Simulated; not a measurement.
# AlCl3 (aluminium trichloride (monomer)): revPBE/6-311+G(d,p)

Aim: the electronic atomisation energy of AlCl3 (aluminium trichloride (monomer)) at revPBE/6-311+G**, from 3 runs. 

The calculation is run with an electronic-structure code.

36 further runs of the same task are left out: 36 set aside as unsound or not needed.

## (1) The system as given

AlCl3 has 4 atoms, charge 0, and is taken as a singlet. As SMILES, `Cl[Al](Cl)Cl`. The shape is that of a PBE0-D4/def2-TZVP optimisation.

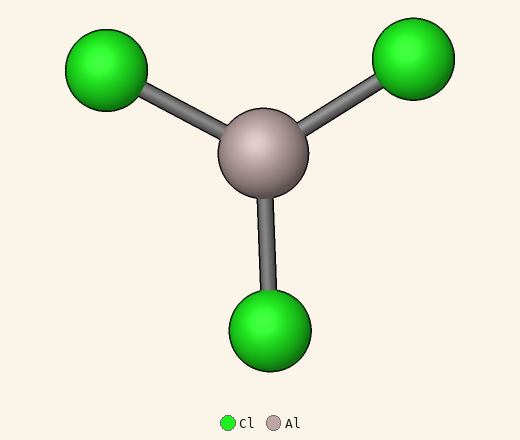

Viewed from a chosen angle; chlorine green, aluminium light grey.

## (2) The energy at revPBE/6-311+G(d,p)

input.yaml reads:

```yaml
crystal:
  periodic: [false, false, false]
  atoms:
    - {symbol: Cl, position_ang: [-1.135050, -0.108440, 1.726210]}
    - {symbol: Al, position_ang: [0.000010, 0.000000, -0.000020]}
    - {symbol: Cl, position_ang: [1.741960, -1.104030, -0.163630]}
    - {symbol: Cl, position_ang: [-0.606920, 1.212480, -1.562570]}
basis:
  gaussian: {orbitals: 6-311+G_st__st_-spherical.json}
accuracy: high
output: {orbitals: {seedname: orbitals}}
hamiltonian: {xc: {name: revPBE}}
```

The basis set 6-311+G** is read from a file made from the Basis Set Exchange's data (not shown).

Launch:

```bash
$ dft run input.yaml --threads 1 --pin off --max-ram 3480MiB --events-out events.jsonl --progress --plain --runs-dir runs
```

What it wrote:

```text
Warning: RAYON_NUM_THREADS=1 ignored (pool sized by the plan → 1); use --threads N
Functional definition: revPBE
  name "revPBE"
  parameter kappa = 1.245
  parameter beta = 0.06672455060314922
  exchange = pbe_x(kappa = kappa, mu = beta*pi^2/3)
  correlation = pbe_c(beta = beta)
1868 factors; integrals over basis functions are off by at most 2.4e-8 eV
mean field evaluation 1: about -44161.5889 eV, gradient 2.4e1 eV
mean field evaluation 2: about -44160.8299 eV, gradient 3.2e1 eV
mean field evaluation 4: about -44163.1038 eV, gradient 1.5e0 eV
mean field evaluation 8: about -44163.0989 eV, gradient 1.8e-2 eV
mean field evaluation 16: about -44163.0989 eV, gradient 5.6e-6 eV
mean field -44163.09888856 eV, -1622.9639493311 hartree, gradient 7.7e-9 eV, S^2 0.000000; 0 other end points of the search recorded, 0 dependent functions left out
reference -44163.09889562 eV, -1622.9639495904 hartree; 32, 32 occupied and 88, 88 virtual orbitals, 1868 factors
Total energy: -44163.09889562 eV, -1622.9639495904 hartree
```

Wall time 9.6 s (1 thread of Arm Neoverse V2, shared host); peak memory 0.28 GiB.

## (3) The Al atom

run.yaml reads:

```yaml
crystal:
  periodic: [false, false, false]
  atoms:
    - {symbol: Al, position_ang: [0.000000, 0.000000, 0.000000]}
basis:
  gaussian:
    orbitals: 6-311+G_st__st_-spherical.json
magnetization:
  spin_polarized: true
  initial_magnetization: 1
hamiltonian:
  xc: {name: revPBE}
accuracy: high
```

The basis set 6-311+G** is read from a file made from the Basis Set Exchange's data (not shown).

Run the same way, it converges to -242.31326 Eh (log not shown).

## (4) The Cl atom, same level

input.yaml reads:

```yaml
crystal:
  periodic: [false, false, false]
  atoms:
    - {symbol: Cl, position_ang: [0.000000, 0.000000, 0.000000]}
basis:
  gaussian: {orbitals: 6-311+G_st__st_-spherical.json}
magnetization: {spin_polarized: true, initial_magnetization: 1}
total_charge: 0
accuracy: high
hamiltonian: {xc: {name: revPBE}}
```

The basis set 6-311+G** is read from a file made from the Basis Set Exchange's data (not shown).

Run the same way, it converges to -460.06505 Eh (log not shown).

## (5) What came out

Level: revPBE/6-311+G**.

| quantity | value |
| --- | --- |
| molecule: total energy | -1622.96395 Eh |
| molecule: HOMO energy | -8.01 eV |
| molecule: LUMO energy | -2.34 eV |
| molecule: HOMO–LUMO gap | 5.67 eV |
| Al atom: total energy | -242.31326 Eh |
| Al atom: ⟨S²⟩ | 0.753 |
| Cl atom: total energy | -460.06505 Eh |
| Cl atom: ⟨S²⟩ | 0.752 |
| electronic atomisation energy | 12.395 eV |

What this shows: Taking the molecule apart into free atoms costs 12.40 eV (286 kcal/mol), before zero-point energy and without spin-orbit coupling.
